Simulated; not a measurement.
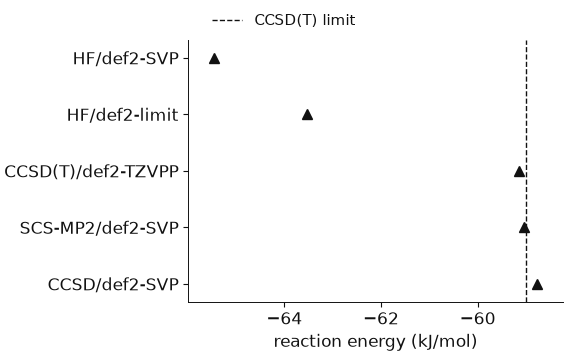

Electronic reaction energy of CH₄Cl₂SSi (C[Si](S)(Cl)Cl) + CH₅NSi (C[Si]N) [singlet] → C₂H₆Cl₂Si (C[Si](C)(Cl)Cl) + SiNH₃S (N[Si]S) [singlet] (SMILES in brackets) at several levels (functionals in def2-TZVPP unless a basis is named), isolated molecules at PBE0-D4 triple-zeta geometries, minima by their frequencies, no zero-point or thermal terms. The line is frozen-core CCSD(T) at the basis limit (MP2 extrapolated from triple and quadruple zeta, plus CCSD(T) less MP2 in a smaller set). The distance of HF/def2-SVP, CCSD(T)/def2-TZVPP, SCS-MP2/def2-SVP and CCSD/def2-SVP to the limit includes basis error.

Question: What range do the values span, the line included?

Answer: From −65.5 kJ/mol (HF/def2-SVP) to −58.8 kJ/mol (CCSD/def2-SVP).

Question: Which level comes closest to the line (CCSD(T) limit), and which misses most?

Answer: Closest SCS-MP2/def2-SVP (−59.0 kJ/mol), against −59.0 kJ/mol; farthest HF/def2-SVP (−65.5 kJ/mol).
